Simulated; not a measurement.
## Pa²⁺: atomic calculation

The Pa²⁺ ion in the configuration [Rn] 5f2 6d1 (high spin). Computed at this level: scalar-relativistic Kohn-Sham, LDA (Slater exchange, VWN5 correlation), spin-polarised, spherical densities, finite nucleus (the in-house radial solver).

The program's output:
```
1s      1   1.0000       -4145.97556013
2s      1   1.0000        -772.48447503
2p      1   3.0000        -644.96775712
3s      1   1.0000        -194.63801490
3p      1   3.0000        -159.11964896
3d      1   5.0000        -127.61567193
4s      1   1.0000         -49.53963580
4p      1   3.0000         -37.92216250
4d      1   5.0000         -26.01026612
4f      1   7.0000         -13.31010557
5s      1   1.0000         -11.29878578
5p      1   3.0000          -7.72237344
5d      1   5.0000          -3.91351556
5f      1   2.0000          -0.58163599
6s      1   1.0000          -2.17935216
6p      1   3.0000          -1.31983633
6d      1   1.0000          -0.53790222
7s      1   0.0000          -0.55805965
7p      1   0.0000          -0.37649631
6f      1   0.0000          -0.16134962
7d      1   0.0000          -0.19955143
1s      2   1.0000       -4145.97565260
2s      2   1.0000        -772.48370467
2p      2   3.0000        -644.96710260
3s      2   1.0000        -194.63226952
3p      2   3.0000        -159.11374712
3d      2   5.0000        -127.61077585
4s      2   1.0000         -49.53496585
4p      2   3.0000         -37.91783642
4d      2   5.0000         -26.00553555
4f      2   7.0000         -13.30360504
5s      2   1.0000         -11.27733180
5p      2   3.0000          -7.69479086
5d      2   5.0000          -3.87864059
5f      2   0.0000          -0.53825018
6s      2   1.0000          -2.13393689
6p      2   3.0000          -1.27570234
6d      2   0.0000          -0.50045827
7s      2   0.0000          -0.52774071
7p      2   0.0000          -0.35633808
6f      2   0.0000          -0.15370031
7d      2   0.0000          -0.19260615
Etot -27176.371922856564
Ekin 31768.60920067544
Encl -68598.4309266375
Eh 10102.186825812587
Exc -448.73702270708543
err 9.17646219982432e-09
it 15
```

Orbitals:

| orbital | occupation | energy (eV) | ⟨r⟩ (bohr) | outer maximum (bohr) |
| --- | --- | --- | --- | --- |
| 1s down | 1 | −112817.7 | 0.01389 | 0.00830 |
| 1s up | 1 | −112817.7 | 0.01389 | 0.00830 |
| 2s up | 1 | −21020.4 | 0.05831 | 0.0492 |
| 2s down | 1 | −21020.4 | 0.05831 | 0.0492 |
| 2p up | 3 | −17550.5 | 0.05414 | 0.0419 |
| 2p down | 3 | −17550.4 | 0.05414 | 0.0419 |
| 3s up | 1 | −5296.4 | 0.1504 | 0.139 |
| 3s down | 1 | −5296.2 | 0.1504 | 0.139 |
| 3p up | 3 | −4329.9 | 0.1543 | 0.141 |
| 3p down | 3 | −4329.7 | 0.1543 | 0.141 |
| 3d up | 5 | −3472.6 | 0.1403 | 0.116 |
| 3d down | 5 | −3472.5 | 0.1403 | 0.116 |
| 4s up | 1 | −1348.0 | 0.3262 | 0.310 |
| 4s down | 1 | −1347.9 | 0.3262 | 0.310 |
| 4p up | 3 | −1031.9 | 0.3509 | 0.331 |
| 4p down | 3 | −1031.8 | 0.3509 | 0.331 |
| 4d up | 5 | −707.775 | 0.3644 | 0.334 |
| 4d down | 5 | −707.647 | 0.3644 | 0.334 |
| 4f up | 7 | −362.186 | 0.3623 | 0.290 |
| 4f down | 7 | −362.010 | 0.3622 | 0.290 |
| 5s up | 1 | −307.456 | 0.6821 | 0.646 |
| 5s down | 1 | −306.872 | 0.6816 | 0.646 |
| 5p up | 3 | −210.136 | 0.7683 | 0.718 |
| 5p down | 3 | −209.386 | 0.7674 | 0.717 |
| 5d up | 5 | −106.492 | 0.9077 | 0.816 |
| 5d down | 5 | −105.543 | 0.9062 | 0.815 |
| 6s up | 1 | −59.303 | 1.507 | 1.38 |
| 6s down | 1 | −58.067 | 1.507 | 1.38 |
| 6p up | 3 | −35.915 | 1.847 | 1.65 |
| 6p down | 3 | −34.714 | 1.850 | 1.65 |
| 5f up | 2 | −15.827 | 1.536 | 1.11 |
| 7s up | 0 | −15.186 | 3.519 | 3.23 |
| 5f down | 0 | −14.647 | 1.541 | 1.11 |
| 6d up | 1 | −14.637 | 2.772 | 2.34 |
| 7s down | 0 | −14.361 | 3.587 | 3.26 |
| 6d down | 0 | −13.618 | 2.820 | 2.36 |
| 7p up | 0 | −10.245 | 4.429 | 4.07 |
| 7p down | 0 | −9.696 | 4.569 | 4.17 |
| 7d up | 0 | −5.430 | 6.690 | 6.23 |
| 7d down | 0 | −5.241 | 6.911 | 6.45 |
| 6f up | 0 | −4.391 | 6.542 | 5.67 |
| 6f down | 0 | −4.182 | 6.948 | 6.06 |

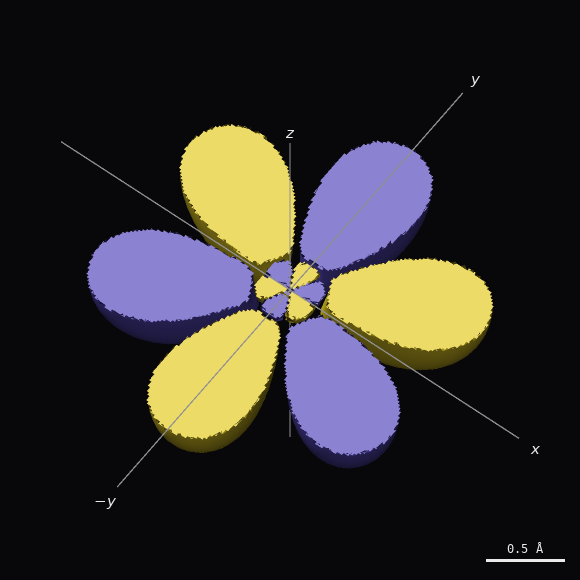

Figure 1. One occupied orbital of up spin is shown. The surface of constant |ψ| that holds about 80 % of the electron is drawn, yellow where ψ is positive and blue where it is negative, with the half in front of the xy plane cut away and the cut face painted. The radial function comes from the spherical calculation and is multiplied by a real spherical harmonic; the overall sign is chosen so that the largest lobe of P(r) is positive; at the scalar-relativistic level it is the large component. It is 5f(y(3x²−y²)) of up spin. It has three nodal planes that hold the z axis and 1 radial node, at r = 0.449 bohr. The outermost maximum of P² lies at 1.11 bohr, ⟨r⟩ = 1.54 bohr, 90 % of the charge lies within 2.51 bohr, and the eigenvalue is −15.8 eV, with 2 electrons in the shell for this spin.

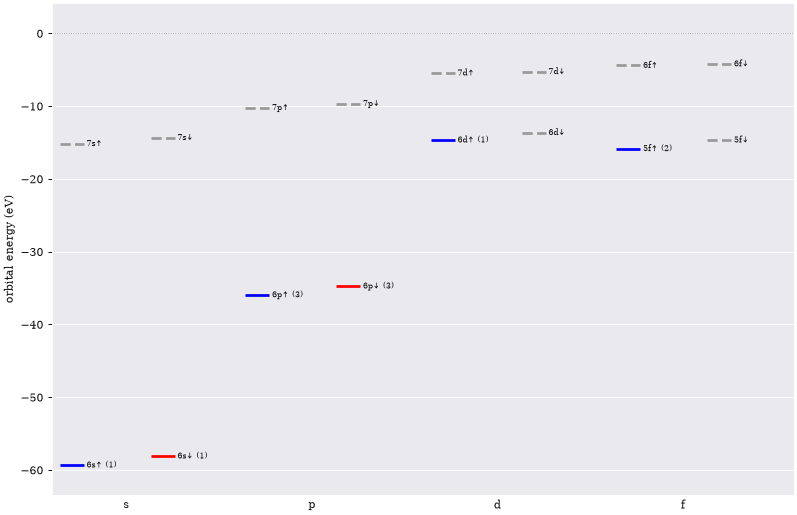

Figure 2. The outer levels are drawn by angular momentum (occupations in brackets, up spins at the left of each column and down spins at the right, empty levels dashed). The highest occupied level is 6d up at −14.6 eV. The highest 4 occupied levels, from the top down, are 6d up (−14.6 eV), 5f up (−15.8 eV), 6p down (−34.7 eV), 6p up (−35.9 eV). The lowest empty level drawn is 7s up at −15.2 eV, below the highest occupied one, so this filling isn't the aufbau one. The largest exchange splitting (down less up) among the shells drawn in both spins is that of 6s, 1.24 eV. The order isn't aufbau: the empty 7s up and 5f down levels lie under the highest occupied one.

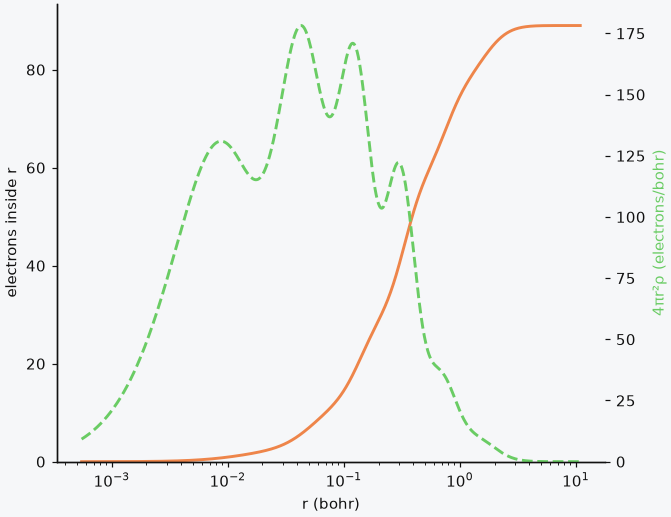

Figure 3. The number of electrons inside radius r (solid) and the radial density 4πr²ρ (dashed). The count levels off at 89 electrons. Half of them lie within 0.337 bohr, 90 % within 1.38 bohr and 99 % within 2.89 bohr. The radial density has minima at 0.0176, 0.0762 and 0.212 bohr, where the count stands at 1.8, 10.9 and 30.1; these part the shells that the density resolves.

Input:
```
Z 91
configuration [Rn] 5f2 6d1 7s0 7p0 6f0 7d0
relativity scalar-relativistic
functional lda,vwn5
spin polarised
nucleus finite rms 5.6995 fm
c 137.035999084
```

Energies in input and log are in hartree, lengths in bohr (the nuclear radius in fm).

Key numbers:

- outcome: converged
- total energy: −27176.3719 hartree
- kinetic energy: 31768.6092 hartree
- electron–nucleus energy: −68598.4309 hartree
- Hartree energy: 10102.1868 hartree
- exchange–correlation energy: −448.737023 hartree
- radius at density 0.001 e/bohr³: 4.08 bohr
- SCF iterations: 15
- hardware: 1 CPU thread, shared host

Run time: the run behind this took 0.47 s of wall time on one thread (processor not recorded).
